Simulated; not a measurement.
## GeHCl₄O: molecular dynamics (part 1 of 3)

GeHCl₄O, multiplicity 2, computed with UHF/def2-SVP.

It belongs to a series of runs on one base structure; here: dynamics from the highest image of the converged band. Figures and captions count atoms from 1; the log counts them from 0 in places.

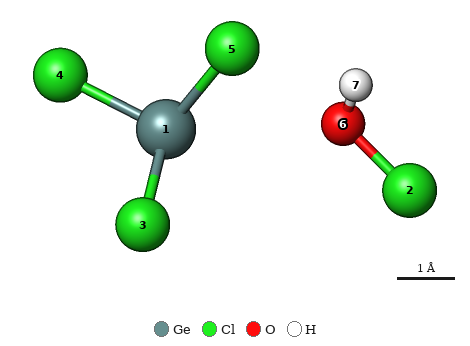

Fig. 1: The input geometry (ball-and-stick view, seen at a tilt; atoms are numbered from 1 in the order of the input). Sticks mark near contacts. Bond lengths as drawn: Cl–Ge 2.15 to 2.17 Å, Cl–O 1.67 Å and H–O 0.95 Å.

### Results in brief

- outcome: finished
- mean temperature over the second half: 62 K
- trajectory: 200 steps, 100 fs
- ensemble: nve
- temperature in the input: 100.0 K
- time step: 0.5 fs
- potential energy (last step): −108517.2149 eV
- mean-field energy (last step): −108517.2149 eV
- ⟨S²⟩ (last step): 0.759
- largest force (length of the vector) (last step): 0.452 eV/Å
- hardware: 4 threads of Arm Neoverse V1, 24 GiB of memory available, shared host
- wall time: 8.4 min (CPU time 31 min)
- peak memory: 0.53 GiB

### Remarks

So short a trajectory is not equilibrated.

### Input file
```yaml
crystal:
  periodic: [false, false, false]
  atoms:
    - { symbol: Ge, position_ang: [-0.123949, 0.413438, 0.044911] }
    - { symbol: Cl, position_ang: [1.034862, -0.261321, 4.402599] }
    - { symbol: Cl, position_ang: [1.832564, 0.14604, -0.816669] }
    - { symbol: Cl, position_ang: [-1.406276, 1.327396, -1.426757] }
    - { symbol: Cl, position_ang: [-0.927, -1.555634, 0.474138] }
    - { symbol: O, position_ang: [-0.26027, -0.009502, 3.378024] }
    - { symbol: H, position_ang: [-0.662029, -0.861519, 3.252954] }
magnetization:
  spin_polarized: true
  initial_magnetization: 1
basis:
  gaussian: { orbitals: def2-SVP }
hamiltonian:
  xc: hf
md:
  timestep: 0.5
  n_steps: 200
  ensemble: nve
  temperature: 100.0
  initial_velocities: maxwell_boltzmann
  seed: 7187
```

Launched with:
```bash
dft run input.yaml --threads 4 --pin off --max-ram 5120MiB --backend cpu --events-out ev --progress --plain --runs-dir out
```

### The program's output
```
Engine: dft, aarch64-unknown-linux-gnu
Functional definition: HF
  exchange = exact_x
  correlation = 0
1216 factors; integrals over basis functions are off by at most 2.3e-4 eV
mean field evaluation 1: about -108514.7276 eV, gradient 2.0e1 eV
mean field evaluation 2: about -108514.8007 eV, gradient 2.0e1 eV
mean field evaluation 4: about -108517.1579 eV, gradient 2.5e0 eV
mean field evaluation 8: about -108517.2373 eV, gradient 1.7e-1 eV
mean field -108517.23821232 eV, -3987.9349486770 hartree, gradient 6.6e-5 eV, S^2 0.758648; 0 other end points of the search recorded, 0 dependent functions left out
the calculation of the forces begins
reference -108517.23821232 eV, -3987.9349486770 hartree; 55, 54 occupied and 68, 69 virtual orbitals, 1216 factors
md step     0: t =     0.00 fs  T =   100.0 K  F+E_penalty+E_count = -108517.23821232 eV  E_kin = 0.064630 eV  conserved = -108517.17358233 eV  (65 SCF iters)
these checks for a lower state are left out or cut short: starts, cluster_reference, orbital_swaps, neighbouring_geometries, increment
1216 factors; integrals over basis functions are off by at most 2.3e-4 eV
mean field evaluation 16: about -108517.2380 eV, gradient 4.0e-4 eV
mean field -108517.23800479 eV, -3987.9349410501 hartree, gradient 1.9e-5 eV, S^2 0.758663; 0 other end points of the search recorded, 0 dependent functions left out
the calculation of the forces begins
reference -108517.23800479 eV, -3987.9349410501 hartree; 55, 54 occupied and 68, 69 virtual orbitals, 1216 factors
md step     1: t =     0.50 fs  T =    99.7 K  F+E_penalty+E_count = -108517.23800479 eV  E_kin = 0.064424 eV  conserved = -108517.17358114 eV  (49 SCF iters)
[... from here on the SCF iterations and repeated set-up lines of each step are left out, up to the last step ...]
md step     2: t =     1.00 fs  T =    99.0 K  F+E_penalty+E_count = -108517.23757287 eV  E_kin = 0.063994 eV  conserved = -108517.17357856 eV  (46 SCF iters)
md step     3: t =     1.50 fs  T =    98.1 K  F+E_penalty+E_count = -108517.23695792 eV  E_kin = 0.063383 eV  conserved = -108517.17357534 eV  (57 SCF iters)
md step     4: t =     2.00 fs  T =    96.9 K  F+E_penalty+E_count = -108517.23620994 eV  E_kin = 0.062637 eV  conserved = -108517.17357258 eV  (57 SCF iters)
md step     5: t =     2.50 fs  T =    95.6 K  F+E_penalty+E_count = -108517.23537236 eV  E_kin = 0.061802 eV  conserved = -108517.17357072 eV  (47 SCF iters)
md step     6: t =     3.00 fs  T =    94.2 K  F+E_penalty+E_count = -108517.23447522 eV  E_kin = 0.060906 eV  conserved = -108517.17356951 eV  (60 SCF iters)
md step     7: t =     3.50 fs  T =    92.8 K  F+E_penalty+E_count = -108517.23353894 eV  E_kin = 0.059971 eV  conserved = -108517.17356823 eV  (59 SCF iters)
md step     8: t =     4.00 fs  T =    91.3 K  F+E_penalty+E_count = -108517.23258503 eV  E_kin = 0.059019 eV  conserved = -108517.17356625 eV  (45 SCF iters)
md step     9: t =     4.50 fs  T =    89.9 K  F+E_penalty+E_count = -108517.23164566 eV  E_kin = 0.058082 eV  conserved = -108517.17356346 eV  (44 SCF iters)
md step    10: t =     5.00 fs  T =    88.5 K  F+E_penalty+E_count = -108517.23076519 eV  E_kin = 0.057205 eV  conserved = -108517.17356040 eV  (47 SCF iters)
md step    11: t =     5.50 fs  T =    87.3 K  F+E_penalty+E_count = -108517.22999187 eV  E_kin = 0.056434 eV  conserved = -108517.17355798 eV  (44 SCF iters)
md step    12: t =     6.00 fs  T =    86.3 K  F+E_penalty+E_count = -108517.22936372 eV  E_kin = 0.055807 eV  conserved = -108517.17355700 eV  (46 SCF iters)
md step    13: t =     6.50 fs  T =    85.6 K  F+E_penalty+E_count = -108517.22889617 eV  E_kin = 0.055338 eV  conserved = -108517.17355771 eV  (47 SCF iters)
md step    14: t =     7.00 fs  T =    85.1 K  F+E_penalty+E_count = -108517.22857801 eV  E_kin = 0.055018 eV  conserved = -108517.17355972 eV  (47 SCF iters)
md step    15: t =     7.50 fs  T =    84.8 K  F+E_penalty+E_count = -108517.22837775 eV  E_kin = 0.054816 eV  conserved = -108517.17356215 eV  (45 SCF iters)
md step    16: t =     8.00 fs  T =    84.6 K  F+E_penalty+E_count = -108517.22825686 eV  E_kin = 0.054693 eV  conserved = -108517.17356418 eV  (44 SCF iters)
md step    17: t =     8.50 fs  T =    84.5 K  F+E_penalty+E_count = -108517.22818291 eV  E_kin = 0.054618 eV  conserved = -108517.17356539 eV  (44 SCF iters)
md step    18: t =     9.00 fs  T =    84.4 K  F+E_penalty+E_count = -108517.22813551 eV  E_kin = 0.054569 eV  conserved = -108517.17356606 eV  (43 SCF iters)
md step    19: t =     9.50 fs  T =    84.4 K  F+E_penalty+E_count = -108517.22810231 eV  E_kin = 0.054535 eV  conserved = -108517.17356692 eV  (43 SCF iters)
md step    20: t =    10.00 fs  T =    84.3 K  F+E_penalty+E_count = -108517.22806812 eV  E_kin = 0.054500 eV  conserved = -108517.17356846 eV  (45 SCF iters)
md step    21: t =    10.50 fs  T =    84.2 K  F+E_penalty+E_count = -108517.22800590 eV  E_kin = 0.054435 eV  conserved = -108517.17357099 eV  (48 SCF iters)
md step    22: t =    11.00 fs  T =    84.0 K  F+E_penalty+E_count = -108517.22787507 eV  E_kin = 0.054301 eV  conserved = -108517.17357387 eV  (45 SCF iters)
md step    23: t =    11.50 fs  T =    83.6 K  F+E_penalty+E_count = -108517.22763110 eV  E_kin = 0.054055 eV  conserved = -108517.17357605 eV  (44 SCF iters)
md step    24: t =    12.00 fs  T =    83.0 K  F+E_penalty+E_count = -108517.22724113 eV  E_kin = 0.053664 eV  conserved = -108517.17357665 eV  (48 SCF iters)
md step    25: t =    12.50 fs  T =    82.2 K  F+E_penalty+E_count = -108517.22669705 eV  E_kin = 0.053122 eV  conserved = -108517.17357544 eV  (46 SCF iters)
md step    26: t =    13.00 fs  T =    81.1 K  F+E_penalty+E_count = -108517.22601890 eV  E_kin = 0.052446 eV  conserved = -108517.17357293 eV  (44 SCF iters)
md step    27: t =    13.50 fs  T =    80.0 K  F+E_penalty+E_count = -108517.22524673 eV  E_kin = 0.051677 eV  conserved = -108517.17357011 eV  (62 SCF iters)
md step    28: t =    14.00 fs  T =    78.7 K  F+E_penalty+E_count = -108517.22442543 eV  E_kin = 0.050858 eV  conserved = -108517.17356786 eV  (62 SCF iters)
md step    29: t =    14.50 fs  T =    77.4 K  F+E_penalty+E_count = -108517.22359059 eV  E_kin = 0.050024 eV  conserved = -108517.17356659 eV  (45 SCF iters)
md step    30: t =    15.00 fs  T =    76.1 K  F+E_penalty+E_count = -108517.22276247 eV  E_kin = 0.049196 eV  conserved = -108517.17356600 eV  (45 SCF iters)
md step    31: t =    15.50 fs  T =    74.9 K  F+E_penalty+E_count = -108517.22195070 eV  E_kin = 0.048385 eV  conserved = -108517.17356532 eV  (44 SCF iters)
md step    32: t =    16.00 fs  T =    73.7 K  F+E_penalty+E_count = -108517.22116613 eV  E_kin = 0.047602 eV  conserved = -108517.17356384 eV  (49 SCF iters)
md step    33: t =    16.50 fs  T =    72.5 K  F+E_penalty+E_count = -108517.22043211 eV  E_kin = 0.046871 eV  conserved = -108517.17356133 eV  (45 SCF iters)
md step    34: t =    17.00 fs  T =    71.5 K  F+E_penalty+E_count = -108517.21978766 eV  E_kin = 0.046229 eV  conserved = -108517.17355835 eV  (45 SCF iters)
md step    35: t =    17.50 fs  T =    70.7 K  F+E_penalty+E_count = -108517.21927917 eV  E_kin = 0.045723 eV  conserved = -108517.17355595 eV  (51 SCF iters)
md step    36: t =    18.00 fs  T =    70.2 K  F+E_penalty+E_count = -108517.21894414 eV  E_kin = 0.045389 eV  conserved = -108517.17355512 eV  (45 SCF iters)
md step    37: t =    18.50 fs  T =    70.0 K  F+E_penalty+E_count = -108517.21879563 eV  E_kin = 0.045239 eV  conserved = -108517.17355626 eV  (43 SCF iters)
md step    38: t =    19.00 fs  T =    70.0 K  F+E_penalty+E_count = -108517.21881603 eV  E_kin = 0.045257 eV  conserved = -108517.17355894 eV  (46 SCF iters)
md step    39: t =    19.50 fs  T =    70.2 K  F+E_penalty+E_count = -108517.21896387 eV  E_kin = 0.045402 eV  conserved = -108517.17356212 eV  (57 SCF iters)
md step    40: t =    20.00 fs  T =    70.6 K  F+E_penalty+E_count = -108517.21918964 eV  E_kin = 0.045625 eV  conserved = -108517.17356481 eV  (55 SCF iters)
md step    41: t =    20.50 fs  T =    71.0 K  F+E_penalty+E_count = -108517.21945160 eV  E_kin = 0.045885 eV  conserved = -108517.17356643 eV  (60 SCF iters)
md step    42: t =    21.00 fs  T =    71.4 K  F+E_penalty+E_count = -108517.21972397 eV  E_kin = 0.046157 eV  conserved = -108517.17356723 eV  (59 SCF iters)
md step    43: t =    21.50 fs  T =    71.8 K  F+E_penalty+E_count = -108517.21999331 eV  E_kin = 0.046425 eV  conserved = -108517.17356796 eV  (47 SCF iters)
md step    44: t =    22.00 fs  T =    72.2 K  F+E_penalty+E_count = -108517.22024745 eV  E_kin = 0.046678 eV  conserved = -108517.17356932 eV  (61 SCF iters)
md step    45: t =    22.50 fs  T =    72.6 K  F+E_penalty+E_count = -108517.22046442 eV  E_kin = 0.046893 eV  conserved = -108517.17357156 eV  (55 SCF iters)
md step    46: t =    23.00 fs  T =    72.8 K  F+E_penalty+E_count = -108517.22060877 eV  E_kin = 0.047035 eV  conserved = -108517.17357424 eV  (55 SCF iters)
md step    47: t =    23.50 fs  T =    72.8 K  F+E_penalty+E_count = -108517.22063819 eV  E_kin = 0.047062 eV  conserved = -108517.17357647 eV  (53 SCF iters)
md step    48: t =    24.00 fs  T =    72.6 K  F+E_penalty+E_count = -108517.22051777 eV  E_kin = 0.046940 eV  conserved = -108517.17357736 eV  (55 SCF iters)
md step    49: t =    24.50 fs  T =    72.2 K  F+E_penalty+E_count = -108517.22023415 eV  E_kin = 0.046658 eV  conserved = -108517.17357650 eV  (56 SCF iters)
md step    50: t =    25.00 fs  T =    71.5 K  F+E_penalty+E_count = -108517.21980218 eV  E_kin = 0.046228 eV  conserved = -108517.17357400 eV  (57 SCF iters)
md step    51: t =    25.50 fs  T =    70.7 K  F+E_penalty+E_count = -108517.21926060 eV  E_kin = 0.045690 eV  conserved = -108517.17357090 eV  (76 SCF iters)
md step    52: t =    26.00 fs  T =    69.8 K  F+E_penalty+E_count = -108517.21865768 eV  E_kin = 0.045089 eV  conserved = -108517.17356819 eV  (46 SCF iters)
md step    53: t =    26.50 fs  T =    68.8 K  F+E_penalty+E_count = -108517.21803603 eV  E_kin = 0.044470 eV  conserved = -108517.17356643 eV  (55 SCF iters)
md step    54: t =    27.00 fs  T =    67.9 K  F+E_penalty+E_count = -108517.21742409 eV  E_kin = 0.043859 eV  conserved = -108517.17356544 eV  (54 SCF iters)
md step    55: t =    27.50 fs  T =    67.0 K  F+E_penalty+E_count = -108517.21683851 eV  E_kin = 0.043274 eV  conserved = -108517.17356455 eV  (56 SCF iters)
md step    56: t =    28.00 fs  T =    66.1 K  F+E_penalty+E_count = -108517.21629452 eV  E_kin = 0.042731 eV  conserved = -108517.17356304 eV  (57 SCF iters)
md step    57: t =    28.50 fs  T =    65.4 K  F+E_penalty+E_count = -108517.21581665 eV  E_kin = 0.042256 eV  conserved = -108517.17356070 eV  (57 SCF iters)
md step    58: t =    29.00 fs  T =    64.8 K  F+E_penalty+E_count = -108517.21544226 eV  E_kin = 0.041884 eV  conserved = -108517.17355793 eV  (56 SCF iters)
md step    59: t =    29.50 fs  T =    64.5 K  F+E_penalty+E_count = -108517.21521497 eV  E_kin = 0.041659 eV  conserved = -108517.17355561 eV  (57 SCF iters)
md step    60: t =    30.00 fs  T =    64.4 K  F+E_penalty+E_count = -108517.21517102 eV  E_kin = 0.041616 eV  conserved = -108517.17355463 eV  (59 SCF iters)
md step    61: t =    30.50 fs  T =    64.6 K  F+E_penalty+E_count = -108517.21532585 eV  E_kin = 0.041770 eV  conserved = -108517.17355537 eV  (55 SCF iters)
md step    62: t =    31.00 fs  T =    65.2 K  F+E_penalty+E_count = -108517.21566812 eV  E_kin = 0.042111 eV  conserved = -108517.17355756 eV  (58 SCF iters)
md step    63: t =    31.50 fs  T =    65.9 K  F+E_penalty+E_count = -108517.21616396 eV  E_kin = 0.042604 eV  conserved = -108517.17356036 eV  (56 SCF iters)
md step    64: t =    32.00 fs  T =    66.9 K  F+E_penalty+E_count = -108517.21676959 eV  E_kin = 0.043207 eV  conserved = -108517.17356289 eV  (46 SCF iters)
md step    65: t =    32.50 fs  T =    67.9 K  F+E_penalty+E_count = -108517.21744500 eV  E_kin = 0.043880 eV  conserved = -108517.17356465 eV  (55 SCF iters)
md step    66: t =    33.00 fs  T =    69.0 K  F+E_penalty+E_count = -108517.21816157 eV  E_kin = 0.044596 eV  conserved = -108517.17356581 eV  (58 SCF iters)
md step    67: t =    33.50 fs  T =    70.1 K  F+E_penalty+E_count = -108517.21889982 eV  E_kin = 0.045333 eV  conserved = -108517.17356702 eV  (57 SCF iters)
md step    68: t =    34.00 fs  T =    71.3 K  F+E_penalty+E_count = -108517.21963935 eV  E_kin = 0.046070 eV  conserved = -108517.17356898 eV  (59 SCF iters)
md step    69: t =    34.50 fs  T =    72.4 K  F+E_penalty+E_count = -108517.22034828 eV  E_kin = 0.046776 eV  conserved = -108517.17357195 eV  (56 SCF iters)
md step    70: t =    35.00 fs  T =    73.3 K  F+E_penalty+E_count = -108517.22097978 eV  E_kin = 0.047404 eV  conserved = -108517.17357544 eV  (56 SCF iters)
md step    71: t =    35.50 fs  T =    74.1 K  F+E_penalty+E_count = -108517.22147965 eV  E_kin = 0.047901 eV  conserved = -108517.17357847 eV  (46 SCF iters)
md step    72: t =    36.00 fs  T =    74.6 K  F+E_penalty+E_count = -108517.22180138 eV  E_kin = 0.048221 eV  conserved = -108517.17358005 eV  (62 SCF iters)
md step    73: t =    36.50 fs  T =    74.8 K  F+E_penalty+E_count = -108517.22192076 eV  E_kin = 0.048341 eV  conserved = -108517.17357968 eV  (55 SCF iters)
md step    74: t =    37.00 fs  T =    74.7 K  F+E_penalty+E_count = -108517.22184251 eV  E_kin = 0.048265 eV  conserved = -108517.17357788 eV  (55 SCF iters)
md step    75: t =    37.50 fs  T =    74.3 K  F+E_penalty+E_count = -108517.22159446 eV  E_kin = 0.048019 eV  conserved = -108517.17357552 eV  (58 SCF iters)
md step    76: t =    38.00 fs  T =    73.7 K  F+E_penalty+E_count = -108517.22121392 eV  E_kin = 0.047640 eV  conserved = -108517.17357349 eV  (59 SCF iters)
md step    77: t =    38.50 fs  T =    73.0 K  F+E_penalty+E_count = -108517.22073324 eV  E_kin = 0.047161 eV  conserved = -108517.17357228 eV  (58 SCF iters)
md step    78: t =    39.00 fs  T =    72.1 K  F+E_penalty+E_count = -108517.22017209 eV  E_kin = 0.046600 eV  conserved = -108517.17357170 eV  (59 SCF iters)
md step    79: t =    39.50 fs  T =    71.1 K  F+E_penalty+E_count = -108517.21954027 eV  E_kin = 0.045969 eV  conserved = -108517.17357108 eV  (76 SCF iters)
md step    80: t =    40.00 fs  T =    70.1 K  F+E_penalty+E_count = -108517.21884855 eV  E_kin = 0.045279 eV  conserved = -108517.17356959 eV  (48 SCF iters)
md step    81: t =    40.50 fs  T =    68.9 K  F+E_penalty+E_count = -108517.21812081 eV  E_kin = 0.044554 eV  conserved = -108517.17356692 eV  (46 SCF iters)
md step    82: t =    41.00 fs  T =    67.8 K  F+E_penalty+E_count = -108517.21739901 eV  E_kin = 0.043836 eV  conserved = -108517.17356344 eV  (45 SCF iters)
md step    83: t =    41.50 fs  T =    66.8 K  F+E_penalty+E_count = -108517.21673698 eV  E_kin = 0.043177 eV  conserved = -108517.17356024 eV  (45 SCF iters)
md step    84: t =    42.00 fs  T =    66.0 K  F+E_penalty+E_count = -108517.21618458 eV  E_kin = 0.042626 eV  conserved = -108517.17355838 eV  (62 SCF iters)
md step    85: t =    42.50 fs  T =    65.3 K  F+E_penalty+E_count = -108517.21577093 eV  E_kin = 0.042212 eV  conserved = -108517.17355846 eV  (47 SCF iters)
md step    86: t =    43.00 fs  T =    64.9 K  F+E_penalty+E_count = -108517.21549524 eV  E_kin = 0.041935 eV  conserved = -108517.17356021 eV  (58 SCF iters)
md step    87: t =    43.50 fs  T =    64.6 K  F+E_penalty+E_count = -108517.21533059 eV  E_kin = 0.041768 eV  conserved = -108517.17356272 eV  (46 SCF iters)
```
